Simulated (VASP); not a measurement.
# KNbO3 (001), KO below and NbO2 above, 1 units in VASP, part 2 of 4

How does KNbO3 (001), KO below and NbO2 above, 1 units behave as a surface?

VASP 6.6.1; PBEsol; plane waves and PAW (K_pv, O, Nb_pv).

So far. Step 2 (Surface relaxation): The run ended after 8 ionic steps, 0.817 eV below its first step, once the forces on the free atoms met EDIFFG = -0.03.

**3. Vacuum level and density of states**

A static run writes the electrostatic potential without exchange and correlation (LVHAR), which is flat in the vacuum and gives the level to count from. The dipole correction cancels the field that unlike faces would set up across the vacuum.

Contents of INCAR:

```
SYSTEM = KNbO3
PREC = Normal
ENCUT = 400
EDIFF = 1E-06
NELM = 120
ISMEAR = -1
SIGMA = 0.03
LREAL = .FALSE.
ALGO = Fast
GGA = PS
NBANDS = 33
LASPH = .TRUE.
LORBIT = 11
LWAVE = .FALSE.
LCHARG = .TRUE.
IDIPOL = 3
LDIPOL = .TRUE.
DIPOL = 0.5 0.5 0.51
LVHAR = .TRUE.
LVACPOTAV = .TRUE.
LELF = .TRUE.
NEDOS = 1500
```

Contents of POSCAR:

```
KNbO3
1.0
    4.0200000000      0.0000000000      0.0000000000
    0.0000000000      4.0200000000      0.0000000000
    0.0000000000      0.0000000000     20.0100000000
K O Nb
1 3 1
Direct
    0.0000000000      0.0000000000      0.4498811722
    0.5000000000      0.5000000000      0.4508783806
    0.0000000000      0.5000000000      0.5539314813
    0.5000000000      0.0000000000      0.5539314813
    0.5000000000      0.5000000000      0.5416023723
```

Contents of KPOINTS:

```
Automatic mesh
0
Gamma
8 8 1
0 0 0
```

Contents of KPOINTS_OPT:

```
Line mode
14
Line-mode
Reciprocal
  0.50000000   0.50000000   0.00000000 M
  0.00000000   0.00000000   0.00000000 GAMMA

  0.00000000   0.00000000   0.00000000 GAMMA
  0.00000000   0.50000000   0.00000000 X

  0.00000000   0.50000000   0.00000000 X
  0.50000000   0.50000000   0.00000000 M
```

Potentials, in the order of the species: K_pv, O and Nb_pv (PBE family, release 64).

Run with:

```bash
mpirun -np 2 vasp_std
```

Log:

```text
[banner, memory and clock lines left out]
running    2 mpi-ranks, on    1 nodes
 distrk:  each k-point on    2 cores,    1 groups
 distr:  one band on    1 cores,    2 groups

 POSCAR found type information on POSCAR K O Nb
 POSCAR found :  3 types and       5 ions
 [... a notice as in an earlier step ...]

 LDA part: xc-table for (Slater+PW92), standard interpolation
|                                                                             |
|           W    W    AA    RRRRR   N    N  II  N    N   GGGG   !!!           |
|           W    W   A  A   R    R  NN   N  II  NN   N  G    G  !!!           |
|           W    W  A    A  R    R  N N  N  II  N N  N  G       !!!           |
|           W WW W  AAAAAA  RRRRR   N  N N  II  N  N N  G  GGG   !            |
|           WW  WW  A    A  R   R   N   NN  II  N   NN  G    G                |
|           W    W  A    A  R    R  N    N  II  N    N   GGGG   !!!           |
|                                                                             |
|     The number of bands has been changed from the values supplied in        |
|     The orbitals not found in the WAVECAR file will be initialized with     |
|     random numbers, which is usually adequate. For correlated               |
|     calculations, however, you should redo the groundstate calculation.     |
|     I found NBANDS = 33. Now, NBANDS = 34.                                  |
|                                                                             |

 POSCAR, INCAR and KPOINTS ok, starting setup
 FFT: planning ... GRIDC
 FFT: planning ... GRID_SOFT
 FFT: planning ... GRID
 WAVECAR not read
 entering main loop
       N       E                     dE             d eps       ncg     rms          rms(c)
DAV:   1     0.298748747526E+03    0.29875E+03   -0.13445E+04  1140   0.673E+02
DAV:   2    -0.264001787829E+01   -0.30139E+03   -0.28601E+03  1542   0.265E+02
DAV:   3    -0.460745411385E+02   -0.43435E+02   -0.42812E+02  1352   0.874E+01
DAV:   4    -0.483336546689E+02   -0.22591E+01   -0.22556E+01  1536   0.280E+01
DAV:   5    -0.483521522868E+02   -0.18498E-01   -0.18483E-01  1328   0.173E+00    0.405E+01
RMM:   6    -0.400696223832E+02    0.82825E+01   -0.24832E+01  1628   0.210E+01    0.124E+01
RMM:   7    -0.394229366428E+02    0.64669E+00   -0.27373E+00  1498   0.961E+00    0.127E+01
RMM:   8    -0.389504511946E+02    0.47249E+00   -0.93971E-01  1578   0.527E+00    0.214E+00
RMM:   9    -0.388790029648E+02    0.71448E-01   -0.10339E-01  1615   0.198E+00    0.769E-01
RMM:  10    -0.388675665097E+02    0.11436E-01   -0.23633E-02  1606   0.784E-01    0.511E-01
RMM:  11    -0.388454324049E+02    0.22134E-01   -0.16276E-02  1533   0.531E-01    0.291E-01
RMM:  12    -0.388423404080E+02    0.30920E-02   -0.64655E-03  1627   0.434E-01    0.394E-01
RMM:  13    -0.388422922628E+02    0.48145E-04   -0.25895E-03  1537   0.206E-01    0.238E-01
RMM:  14    -0.388419790101E+02    0.31325E-03   -0.27792E-03  1625   0.184E-01    0.852E-02
RMM:  15    -0.388445402065E+02   -0.25612E-02   -0.51591E-04  1593   0.101E-01    0.203E-02
RMM:  16    -0.388456621884E+02   -0.11220E-02   -0.16910E-04  1553   0.536E-02    0.209E-02
RMM:  17    -0.388464794985E+02   -0.81731E-03   -0.89619E-05  1508   0.355E-02    0.679E-03
RMM:  18    -0.388466124945E+02   -0.13300E-03   -0.27024E-05  1438   0.216E-02    0.118E-02
RMM:  19    -0.388467105050E+02   -0.98011E-04   -0.11832E-05  1364   0.147E-02    0.223E-03
RMM:  20    -0.388467747309E+02   -0.64226E-04   -0.69308E-06  1302   0.113E-02    0.305E-03
RMM:  21    -0.388467979696E+02   -0.23239E-04   -0.23253E-06  1258   0.884E-03    0.202E-03
RMM:  22    -0.388468105437E+02   -0.12574E-04   -0.74245E-07  1211   0.606E-03    0.239E-03
RMM:  23    -0.388468150316E+02   -0.44879E-05   -0.18541E-07  1152   0.346E-03    0.161E-03
RMM:  24    -0.388468178042E+02   -0.27725E-05   -0.77286E-08  1130   0.253E-03    0.797E-04
RMM:  25    -0.388468186606E+02   -0.85643E-06   -0.30894E-08  1054   0.167E-03
|                                                                             |
|           W    W    AA    RRRRR   N    N  II  N    N   GGGG   !!!           |
|           W    W   A  A   R    R  NN   N  II  NN   N  G    G  !!!           |
|           W    W  A    A  R    R  N N  N  II  N N  N  G       !!!           |
|           W WW W  AAAAAA  RRRRR   N  N N  II  N  N N  G  GGG   !            |
|           WW  WW  A    A  R   R   N   NN  II  N   NN  G    G                |
|           W    W  A    A  R    R  N    N  II  N    N   GGGG   !!!           |
|                                                                             |
|     Did not find any points to average over, which means that no vacuum     |
|     field-free region was found. Please increase the size of  your cell     |
|     in the dimension of the dipole correction to obtain accurate            |
|     workfunction values.                                                    |
|                                                                             |

   1 F= -.38846819E+02 E0= -.38846819E+02  d E =-.250542E-10
 Start KPOINTS_OPT (optional k-point list driver)
k-point batch [1-15\42]
       N       E                     dE             ncg
DAV:   1    -0.361194937174E+04   -0.11482E+05     1148
DAV:   2    -0.738038976145E+04   -0.37684E+04     1376
DAV:   3    -0.801168820616E+04   -0.63130E+03     1320
DAV:   4    -0.804852692599E+04   -0.36839E+02     1544
DAV:   5    -0.804894326520E+04   -0.41634E+00     1296
DAV:   6    -0.804896157195E+04   -0.18307E-01     1672
DAV:   7    -0.804896164928E+04   -0.77329E-04     1248
DAV:   8    -0.804896165036E+04   -0.10775E-05     1176
DAV:   9    -0.804896165044E+04   -0.77001E-07      928
[...]
k-point batch [31-42\42]
       N       E                     dE             ncg
DAV:   1    -0.762176893028E+03   -0.14506E+05      912
DAV:   2    -0.368348584872E+04   -0.29213E+04     1154
DAV:   3    -0.414069848501E+04   -0.45721E+03     1096
DAV:   4    -0.416657737198E+04   -0.25879E+02     1312
DAV:   5    -0.416695436268E+04   -0.37699E+00     1080
DAV:   6    -0.416696286740E+04   -0.85047E-02     1336
DAV:   7    -0.416696303188E+04   -0.16448E-03     1048
DAV:   8    -0.416696304023E+04   -0.83510E-05      968
DAV:   9    -0.416696304088E+04   -0.64643E-06      776
```

Elapsed: 1.9 min, on 2 MPI ranks of Intel Xeon Platinum 8259CL at 2.50GHz (Skylake/Cascade Lake), shared host; peak memory 0.46 GiB.

OUTCAR, selected parts (step 3):

```text
The static configuration has the point symmetry C_4v.

 Found     15 irreducible k-points:

   k-points           NKPTS =     15   k-points in BZ     NKDIM =     15   number of bands    NBANDS=     34

   NELECT =      36.0000    total number of electrons

 dipolmoment           0.000000      0.000000      0.186981 electrons x Angstroem

 E-fermi :  -2.9535

 k-point     1 :       0.0000    0.0000    0.0000
  band No.  band energies     occupation
    ...
     14      -5.8534      2.00000
     15      -5.7892      2.00000
     16      -5.0155      2.00000
     17      -4.4199      2.00000
     18      -4.4199      2.00000
     19      -2.2370      0.00000
     20      -0.5661      0.00000
     21      -0.5355      0.00000
     22      -0.5355      0.00000
     23       0.5290      0.00000
    ...

 k-point     2 :       0.1250    0.0000    0.0000
  band No.  band energies     occupation
    ...
     14      -5.8843      2.00000
     15      -5.6357      2.00000
     16      -4.9136      2.00000
     17      -4.7313      2.00000
     18      -4.6097      2.00000
     19      -1.7696      0.00000
     20      -0.6419      0.00000
     21      -0.5209      0.00000
     22      -0.4150      0.00000
     23       0.6753      0.00000
    ...

  Total       -5.6555126     -5.6555126     -1.8254500      0.0000000      0.0000000      0.0000000
  in kB      -28.0209827    -28.0209827     -9.0444328      0.0000000      0.0000000      0.0000000
  external PRESSURE =     -21.6954660 kB  Pullay stress =       0.0000000 kB

 POSITION                                       TOTAL-FORCE (eV/Angst)
 -----------------------------------------------------------------------------------
      0.00000      0.00000      9.00212        -0.000000      0.000000     -0.017160
      2.01000      2.01000      9.02208        -0.000000     -0.000000      0.002613
      0.00000      2.01000     11.08417         0.000000      0.000000      0.005174
      2.01000      0.00000     11.08417        -0.000000      0.000000      0.005174
      2.01000      2.01000     10.83746        -0.000000      0.000000      0.004199
 -----------------------------------------------------------------------------------
    total drift:                                0.000000      0.000000     -0.046966

  FREE ENERGIE OF THE ION-ELECTRON SYSTEM (eV)
  ---------------------------------------------------
  free  energy   TOTEN  =       -38.8468186606 eV

  energy  without entropy=      -38.8468186606  energy(sigma->0) =      -38.84681866

 vacuum level on the upper side and lower side of the slab         2.128         0.036

[... 7 parts as in an earlier step ...]

[... 6 further parts left out ...]
```

Numbers from this step:

- electronic steps: 25
- Fermi energy: -2.954 eV
- least gap on mesh and path: 1.335 eV
- least direct gap on mesh and path: 2.183 eV
- dipole moment: 0, 0, 0.1870 e·Å
- vacuum levels: 2.128, 0.036 eV
- ionisation potentials of the upper and lower face: 5.700, 3.608 eV
- electron affinities of the upper and lower face: 4.365, 2.273 eV

Electronic bands along the path, in eV, zero at the valence-band top; v1 is the highest filled band, c1 the lowest empty one:

| point | v4 | v3 | v2 | v1 | c1 | c2 | c3 | c4 |
| --- | --- | --- | --- | --- | --- | --- | --- | --- |
| M | -3.07 | -1.26 | -1.26 | 0.00 | 4.15 | 4.15 | 4.73 | 4.75 |
| Γ | -2.22 | -1.44 | -0.85 | -0.85 | 1.34 | 3.00 | 3.04 | 3.04 |
| X | -1.94 | -1.83 | -1.71 | -1.21 | 3.13 | 3.78 | 4.07 | 4.72 |
| M | -3.07 | -1.26 | -1.26 | 0.00 | 4.15 | 4.15 | 4.73 | 4.75 |

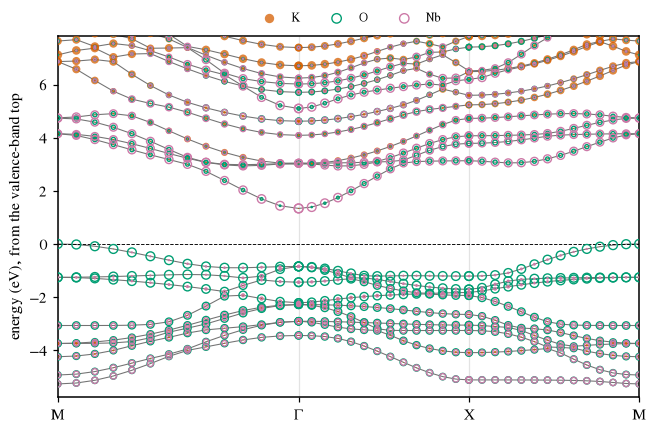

Electronic bands along the path; dots are coloured as in the legend, and their area grows with the weight.

The density of states has structure finer than the step of the table below, so its rows give means over 1 eV, whole bins alone (the curve runs from -12.0 to 9.23 eV). Peaks (eV: height): total -3.1: 9.50, -1.2: 10.7, 3.1: 8.52, 6.8: 7.35; K s 6.3: 0.167, 6.7: 0.157, 7.4: 0.153, 7.5: 0.204; K p 7.4: 0.372, 7.9: 0.258, 8.8: 0.389, 9.1: 0.327; K d 7.0: 1.17, 8.0: 2.28, 8.4: 2.06, 9.1: 2.38; O s 6.1: 0.114, 6.4: 0.121, 6.8: 0.155, 8.0: 0.152.

Means over bins of 0.093 eV. Table of density of states by energy, zero at the valence-band top; means over each step; 7 of 9 lines; values in states/eV/cell:

| energy (eV) | total | K s | K p | K d | O s | O p | Nb s |
| --- | --- | --- | --- | --- | --- | --- | --- |
| -6 | 1.1e-4 | 0 | 0 | 0 | 0 | 5.3e-5 | 0 |
| -5 | 1.50 | 6.0e-4 | 0.00224 | 9.8e-4 | 0.00487 | 0.752 | 0.0865 |
| -4 | 3.51 | 0.0434 | 0.0730 | 0.0158 | 0.0116 | 1.62 | 0.0208 |
| -3 | 5.44 | 0.0158 | 0.0743 | 0.0337 | 0.0285 | 2.88 | 0.176 |
| -2 | 3.01 | 0.00488 | 0.0347 | 0.0221 | 0.00874 | 1.86 | 0.0294 |
| -1 | 4.16 | 0.00521 | 0.0251 | 0.0288 | 0.00747 | 2.84 | 0.00199 |
| 0 | 0.412 | 8.9e-5 | 7.8e-4 | 0.00184 | 5.3e-4 | 0.307 | 0 |
| 1 | 0.0308 | 0 | 0 | 3.1e-4 | 0 | 0 | 0 |
| 2 | 0.252 | 7.5e-5 | 1.2e-4 | 0.00221 | 1.8e-4 | 0.0281 | 1.0e-4 |
| 3 | 3.41 | 0.0228 | 0.0217 | 0.0297 | 0.0180 | 0.523 | 0.00647 |
| 4 | 3.63 | 0.0534 | 0.0628 | 0.0391 | 0.0217 | 0.513 | 0.00527 |
| 5 | 3.14 | 0.0328 | 0.0541 | 0.0370 | 0.0323 | 0.279 | 0.0271 |
| 6 | 3.55 | 0.0898 | 0.0782 | 0.136 | 0.0677 | 0.180 | 0.0245 |
| 7 | 5.02 | 0.111 | 0.165 | 0.680 | 0.0781 | 0.251 | 0.0281 |
| 8 | 5.48 | 0.106 | 0.176 | 1.35 | 0.0958 | 0.283 | 0.0207 |

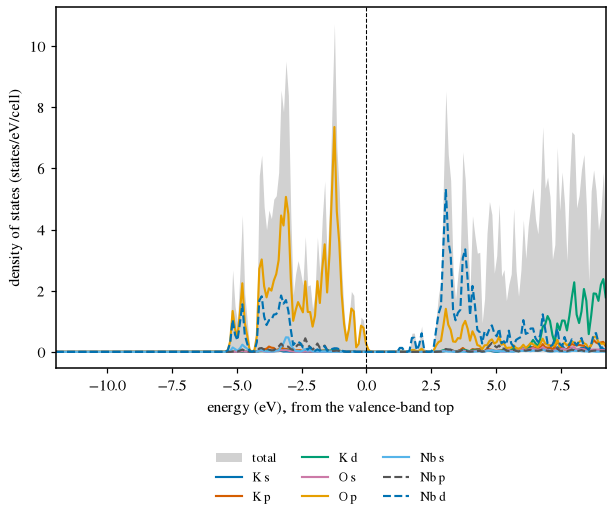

Density of states, plotted against energy.

Zero at the Fermi level. Planar average of the electrostatic potential against height:

| height (Å) | planar average of the electrostatic potential (eV) |
| --- | --- |
| 0 | 4.44 |
| 1 | 2.99 |
| 2 | 2.99 |
| 3 | 2.99 |
| 4 | 2.99 |
| 5 | 2.99 |
| 6 | 2.99 |
| 7 | 2.96 |
| 8 | 2.61 |
| 9 | -0.462 |
| 10 | -0.0435 |
| 11 | -8.86 |
| 12 | 3.36 |
| 13 | 5.01 |
| 14 | 5.08 |
| 15 | 5.08 |
| 16 | 5.08 |
| 17 | 5.08 |
| 18 | 5.08 |
| 19 | 5.08 |

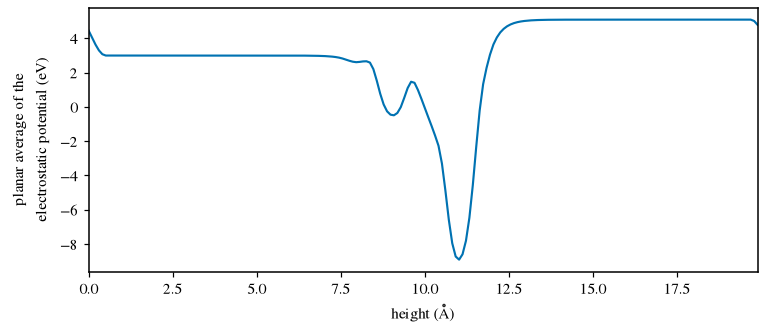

Planar average of the electrostatic potential, plotted against height.

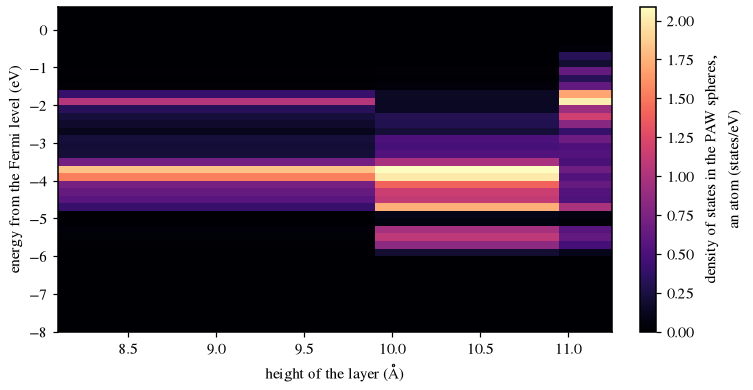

Density of states in the PAW spheres, an atom over height of the layer and energy from the Fermi level.

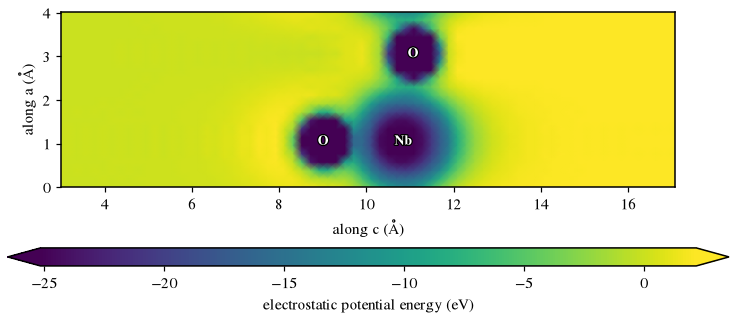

Electrostatic potential energy in the ca plane at fractional y = 0.500, with atoms of O and Nb within 0.2 Å of it. With pseudopotentials it is smooth inside the atoms' cores, unlike the true potential. The map starts off the cell's origin, so that atoms lie inside it. The far vacuum is left out of the map.

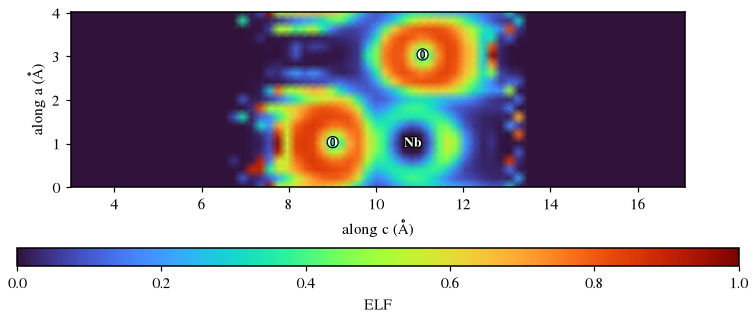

ELF in the ca plane at fractional y = 0.500, with atoms of O and Nb within 0.2 Å of it. It is the smooth field of the valence electrons, not physical close to the nuclei. The map starts off the cell's origin, so that atoms lie inside it. The far vacuum is left out of the map.

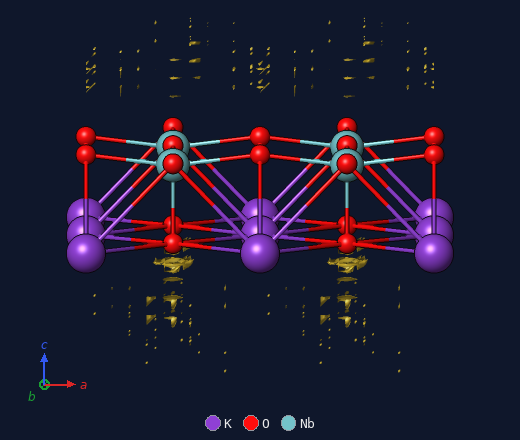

Surface of ELF = 0.85. 2×2×1 cells are drawn.

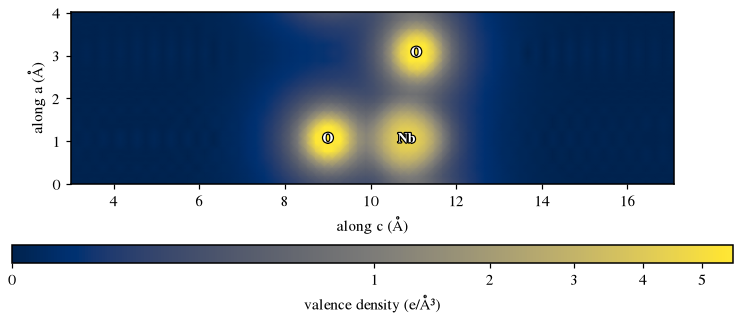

Valence density in the ca plane at fractional y = 0.500, with atoms of O and Nb within 0.2 Å of it. It is the smooth field of the valence electrons, not physical close to the nuclei. The map starts off the cell's origin, so that atoms lie inside it. The colour scale is stretched toward low values. The far vacuum is left out of the map.

The map of layer states is cut here 0.5 eV above the Fermi level, so it leaves out the states above that.

The vacuum level lies 5.70 eV above the highest filled level at the upper face; the two faces differ by 2.09 eV, the step that the slab's dipole of 0.187 e·Å makes.

VASP counts the dipole in electrons times Å, so a positive number points the physical dipole along −c.

The program found no field-free point at its default tolerance, but its printed level agrees with the flat part of the planar average.

(Continued in part 3 of 4.)

[Lines on the potential files, build, host, timing and source positions are cut from VASP's logs without a mark.]

[Logs are printed without paths, hosts, clocks, repeated set-up lines and the standing remarks that a program may print on its own settings, such as how far it seeks lower states.]

[Hosts, paths, dates, database ids (printed as entryN), source tags and the programs' standing remarks are cut or masked in the printed files.]

[Runs that stopped without an error message from VASP are left out.]

[In band tables of VASP the shares of atoms and orbitals are scaled to a sum of 1 inside the atoms' spheres.]
